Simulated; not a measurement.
A series of calculations on BHBrClF2

### Relaxation

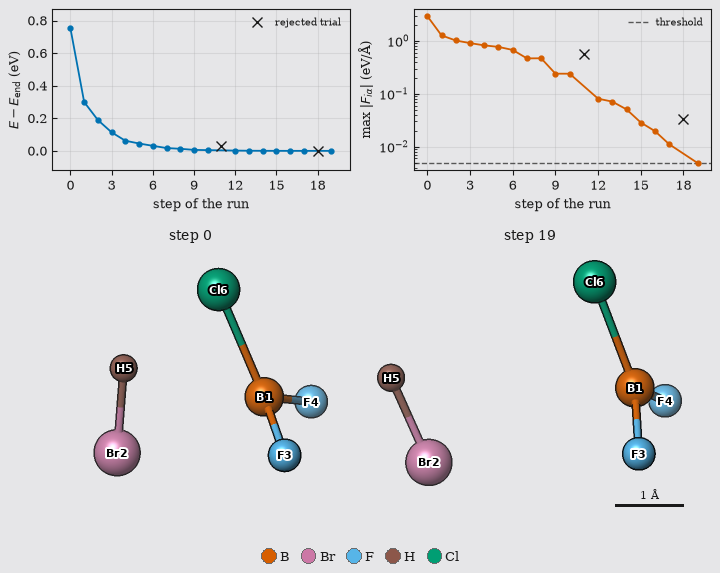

First and last geometry of a relaxation of BHBrClF2 (started from a transition state, displaced along its imaginary mode), with the history of the run. A ball-and-stick model, seen from a free direction.

Theory: RKS PBE0-D4/def2-TZVP.

The input:
```yaml
crystal:
  periodic: [false, false, false]
  atoms:
    - {symbol: B, position_ang: [-0.021124, -0.652620, 0.136037]}
    - {symbol: Br, position_ang: [-0.817199, 1.423759, -0.868636]}
    - {symbol: F, position_ang: [-1.050430, -0.972897, 0.927101]}
    - {symbol: F, position_ang: [0.192271, -1.404292, -0.948984]}
    - {symbol: H, position_ang: [0.307704, 1.443252, -0.127838]}
    - {symbol: Cl, position_ang: [1.388679, 0.162898, 0.882320]}
basis:
  gaussian: {orbitals: def2-TZVP}
hamiltonian: {xc: pbe0, dispersion: d4}
relax: {f_tol: 0.005, max_steps: 200}
```

Launched with:
```bash
dft run in.yaml --threads 4 --pin off --events-out ev --progress --plain --max-ram 9574MiB
```

Read the history and describe the run.

Answer. It converged. Over 17 accepted moves (19 points after the start) the energy falls by 0.752 eV. The largest force component goes from 2.9 to 0.0049 eV/Å. The line search rejected the trial steps at points 11, 18 of the run, counted from 0. The largest move after the best rigid fit is that of H5, 1.10 Å. Largest moves by element: H 1.10 Å, Cl 0.58 Å, B 0.51 Å, Br 0.45 Å, F 0.23 Å. Among the contacts that change: H5–Cl6 1.957 → 3.510 Å, B1–Br2 2.440 → 3.393 Å, Br2–Cl6 3.086 → 3.916 Å, Br2–H5 1.347 → 1.421 Å. Bond angles that change, for instance: F3–B1–Cl6 117.9° → 120.3°. The run took 2.2 min on 4 threads of Intel Xeon @ 2.50GHz, on a shared host.

| step | E − E(0), eV | largest force component, eV/Å | note |
| --- | --- | --- | --- |
| 0 | 0.0000 | 2.9479 |  |
| 1 | -0.4525 | 1.2720 |  |
| 2 | -0.5631 | 1.0191 |  |
| 3 | -0.6386 | 0.9093 |  |
| 4 | -0.6901 | 0.8247 |  |
| 5 | -0.7071 | 0.7707 |  |
| 6 | -0.7214 | 0.6757 |  |
| 7 | -0.7350 | 0.4674 |  |
| 8 | -0.7395 | 0.4700 |  |
| 9 | -0.7463 | 0.2404 |  |
| 10 | -0.7478 | 0.2400 |  |
| 11 | -0.7249 | 0.5658 | rejected |
| 12 | -0.7506 | 0.0809 |  |
| 13 | -0.7515 | 0.0712 |  |
| 14 | -0.7519 | 0.0507 |  |
| 15 | -0.7522 | 0.0287 |  |
| 16 | -0.7523 | 0.0197 |  |
| 17 | -0.7523 | 0.0111 |  |
| 18 | -0.7521 | 0.0341 | rejected |
| 19 | -0.7523 | 0.0049 |  |

### Relaxation

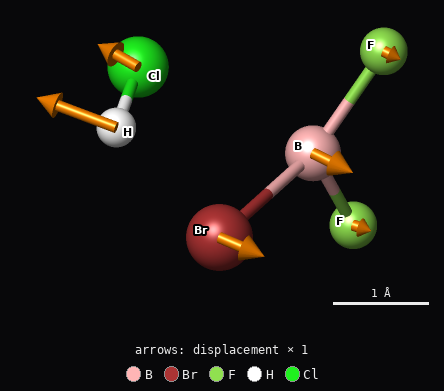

A relaxation of BHBrClF2 (started from a transition state, displaced along its imaginary mode). The starting structure is drawn; orange arrows show the displacements, at their true length. The two geometries are superimposed by the best rigid fit.

A ball-and-stick model, seen from a free direction.

Theory: RKS PBE0-D4/def2-TZVP.

The input:
```yaml
crystal:
  periodic: [false, false, false]
  atoms:
    - {symbol: B, position_ang: [-0.355616, -0.505889, -0.119224]}
    - {symbol: Br, position_ang: [-0.970264, 1.174628, -0.912691]}
    - {symbol: F, position_ang: [-1.027421, -0.978175, 0.945537]}
    - {symbol: F, position_ang: [0.217033, -1.410051, -0.933250]}
    - {symbol: H, position_ang: [0.754151, 1.236024, 0.215297]}
    - {symbol: Cl, position_ang: [1.382017, 0.483563, 0.804332]}
basis:
  gaussian: {orbitals: def2-TZVP}
hamiltonian: {xc: pbe0, dispersion: d4}
relax: {f_tol: 0.005, max_steps: 200}
```

Command:
```bash
dft run in.yaml --threads 4 --pin off --events-out ev --progress --plain --max-ram 9574MiB
```

> Atoms of which element are displaced furthest, and by how much?

Hydrogen: up to 0.92 Å, against 0.54 Å for chlorine.

> What happened in the run?

The atom that moves furthest after the best rigid fit is H5 (0.92 Å). By element the largest moves are H 0.92 Å, Cl 0.54 Å, Br 0.54 Å, B 0.50 Å, F 0.21 Å. Among the contacts that change: Br2–H5 2.061 → 3.378 Å, B1–Cl6 2.203 → 3.247 Å, Br2–Cl6 2.993 → 3.876 Å, H5–Cl6 1.143 → 1.280 Å. Bond angles that change, for instance: F3–B1–F4 117.1° → 119.8°, Br2–B1–F3 117.8° → 120.0°. After 26 accepted moves (30 points after the start) the energy has fallen by 1.157 eV. The largest force component goes from 5.2 to 0.0039 eV/Å. The line search rejected the trial steps at points 5, 12, 18, 25 of the run, counted from 0. The forces were under the threshold at step 20 (counted from 0), but the run went on from there.

### Reaction

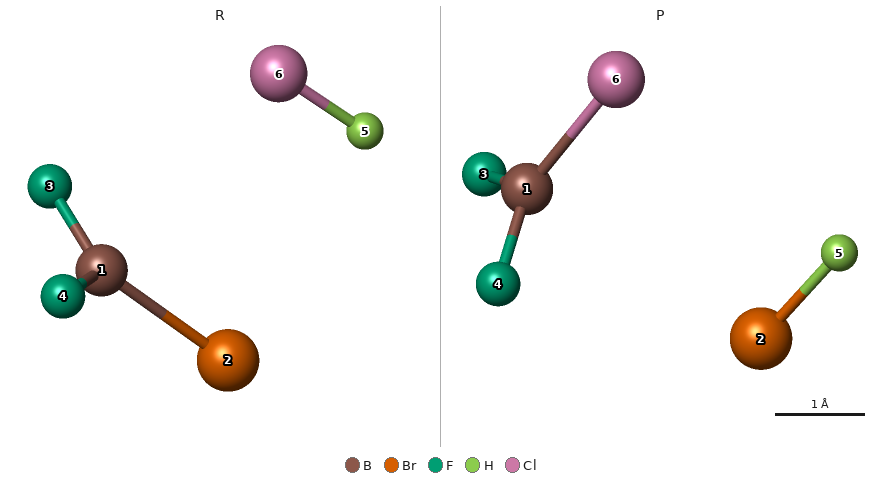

Reactant (R) and product (P) of one elementary step of BHBrClF$_{2}$. A ball-and-stick model, seen at a tilt.

Stationary points at PBE0-D4/def2-TZVP, single-point energies with CCSD(T)/CBS, BLYP-D4, CCSD(T), B97M-V (def2-TZVPP where no basis is named). The energies are electronic, without zero-point or thermal terms, and both ends are the minima reached downhill from the saddle, with any fragments still in contact. CCSD(T)/CBS stands for a frozen-core estimate: MP2 correlation extrapolated from def2-TZVPP and def2-QZVPP, CCSD(T) minus MP2 from the smaller set.

R:
```xyz
6

B    -0.7430   -0.7460   -0.3223
Br   -1.3889    0.8639   -1.1255
F    -1.1590   -1.0972    0.8666
F     0.0656   -1.5304   -0.9862
H     1.4016    1.8034    0.5298
Cl    1.8236    0.7064    1.0375
```

P:
```xyz
6

B     0.0945   -1.1074    0.3172
Br   -0.9265    1.8322   -1.0349
F    -1.0410   -1.1886    0.9649
F     0.1857   -1.6144   -0.8871
H     0.1920    2.4792   -0.4427
Cl    1.4952   -0.4010    1.0826
```

Predict the saddle point between them and the barrier.

Answer. Counted by bonded pieces, R holds BBrF₂ + HCl and P holds BClF₂ + HBr. From R over the saddle to P, bonds form: B1–Cl6 (3.25 → 2.00 → 1.75 Å), Br2–H5 (3.38 → 1.70 → 1.42 Å). Bonds break: B1–Br2 (1.91 → 2.20 → 3.39 Å), H5–Cl6 (1.28 → 1.55 → 3.51 Å). The saddle has one imaginary mode, 711i cm⁻¹. With CCSD(T)/CBS the barrier is 97.7 kJ/mol from R and 108.0 kJ/mol from P, and P lies 10.3 kJ/mol below R.

```tsv
level	barrier from R (kJ/mol)	barrier from P (kJ/mol)	P less R (kJ/mol)
CCSD(T)/CBS	97.7	108.0	−10.3
BLYP-D4	79.1	91.3	−12.3
CCSD(T)	102.4	113.7	−11.3
B97M-V	93.3	108.0	−14.6
```

Against CCSD(T)/CBS, B97M-V comes closest on the barrier from R (−4.4 kJ/mol) and BLYP-D4 misses most (−18.6 kJ/mol).

Saddle geometry:

```xyz
6

B    -0.1884   -0.5793    0.0084
Br   -0.8937    1.2992   -0.8907
F    -1.0389   -0.9755    0.9363
F     0.2047   -1.4072   -0.9411
H     0.5309    1.3396    0.0437
Cl    1.3853    0.3232    0.8433
```

The saddle point in the same view, with dashed sticks for the bonds that form or break:

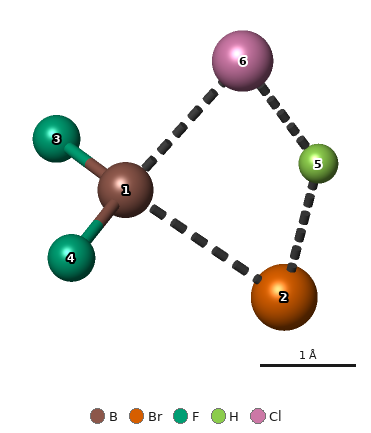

Limits of the set-up: the start holds two separate molecules, 3.2 Å apart at their closest, whose relative position is a soft coordinate.

### Path

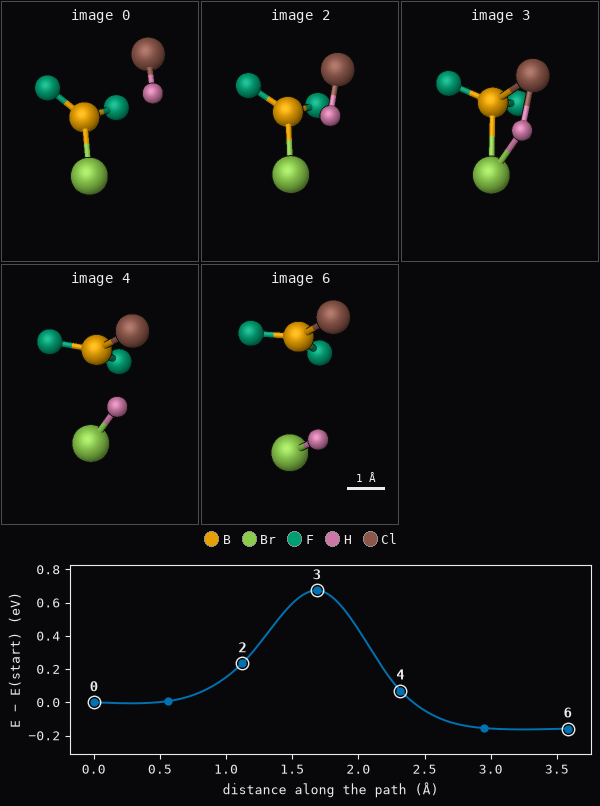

A search for the minimum-energy path of BHBrClF$_{2}$, made up at the start of BBrF$_{2}$ and HCl by the nudged elastic band. Images are numbered from 0 (start) to 6 (end). Style: ball-and-stick. Shown from a free direction.

Level of theory: RKS PBE0-D4/def2-SVP. Run with 5 movable images; climbing image.

> Describe the mechanism and the energy profile.

The highest point, image 3, lies 0.67 eV above the start and 0.83 eV above the end; the end is at −0.16 eV relative to the start. Breaking: B–Br (1.91 → 3.39 Å), Cl–H (1.28 → 3.51 Å). Forming: B–Cl (3.25 → 1.75 Å), Br–H (3.38 → 1.42 Å). The band converged in 32 iterations. The largest component of the band force went from 2.9 to 0.012 eV/Å. The climbing image converged on the top of the path. The largest force component is 0.21 eV/Å at the start and 0.08 eV/Å at the end; unless such forces sit on atoms held in place, that end is no minimum, and the barrier measured from it can be far off.

Limits of the set-up: the start holds two separate molecules, 3.2 Å apart at their closest, whose relative position is a soft coordinate.
